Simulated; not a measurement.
**A free layer of W2CS2**

This session takes W2CS2 and sets out to relax the free sheet, then compute the sheet's bands, levels and charges.

Program: an electronic-structure code. Level of theory: DFT PBE+D3(BJ), scalar-relativistic, plane waves, PAW. These are calculated values, not measurements.

**1. Starting point**

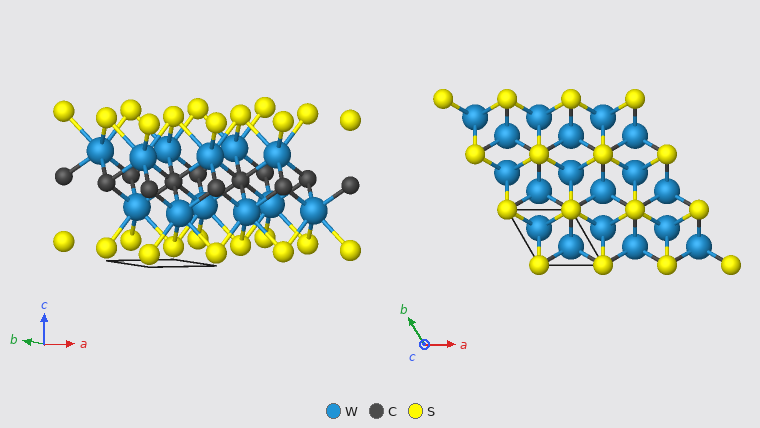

The starting structure, seen from the side (left, normal up) and from above (right) (tungsten blue, carbon dark grey, sulfur yellow; 3×3 surface cells (two deep in side views), with atoms on the cell's edges repeated; the outline under the slab is one cell, and the vacuum is left out).

As a file:

```
W C S
1.0
     3.14956    0.00000    0.00000
    -1.57478    2.72760    0.00000
     0.00000    0.00000   34.00000
W C S
2 1 2
Direct
  0.33333 0.66667 0.53735
  0.66667 0.33333 0.46265
  0.00000 0.00000 0.50000
  0.00000 0.00000 0.58953
  0.00000 0.00000 0.41047
```

**2. A first look at the start**

The sheet is isolated along c: the input cuts the Coulomb interaction between periodic copies.

The input, input.yaml:

```yaml
crystal:
  lattice:
    - [3.14956, 0.0, 0.0]
    - [-1.57478, 2.7275989707, 0.0]
    - [0.0, 0.0, 34.0]
  atoms:
    - { symbol: W, position: [0.3333333333, 0.6666666667, 0.5373534962] }
    - { symbol: W, position: [0.6666666667, 0.3333333333, 0.4626465038] }
    - { symbol: C, position: [0.0, 0.0, 0.5] }
    - { symbol: S, position: [0.0, 0.0, 0.5895298018] }
    - { symbol: S, position: [0.0, 0.0, 0.4104701982] }
  periodic: [true, true, false]
basis:
  ecutwfc: 420
kpoints:
  mp_grid: { grid: [6, 6, 1] }
hamiltonian:
  xc: pbe
  dispersion: d3bj
scf:
  occupations: { method: gaussian, width: 0.1 }
output:
  forces: true
  stress: true
  eigenvalues: true
```

Log (excerpt; [...] marks lines left out):

```text
[...]
SCF converged after 8 iterations
Free energy (F): -22827.946792 eV
[...]
E sigma→0 (E₀):  -22827.942388 eV
Entropy (-TS):   -0.008809 eV (-1.762 meV/atom)
Fermi energy:    -4.981147 eV
[...]
--- Forces (eV/Å), atoms counted from 1 ---
  atom   1  W      0.00000000     0.00000000     2.53989527
  atom   2  W     -0.00000000    -0.00000000    -2.53989527
  atom   3  C     -0.00000000     0.00000000     0.00000000
  atom   4  S     -0.00000000    -0.00000000    -2.48631596
  atom   5  S     -0.00000000     0.00000000     2.48631596
[...]
--- 2D stress c σ (N/m, compression-positive) ---
      -15.264527       0.000000       0.000000
        0.000000     -15.264527       0.000000
        0.000000       0.000000       0.000000
  P = ½ c Tr σ = -15.2645 N/m
--- Band table (eV; the first three rows and the last of 7) ---
[...]
```

Wall time 3.9 s (1 thread, shared host); peak memory 0.48 GiB.

From the log: work function 4.98 eV.

Largest force 2.54 eV/Å, gap on this mesh none (metal). The next run takes a mesh of 9×9×1.

(Part 1 of 4 ends here.)
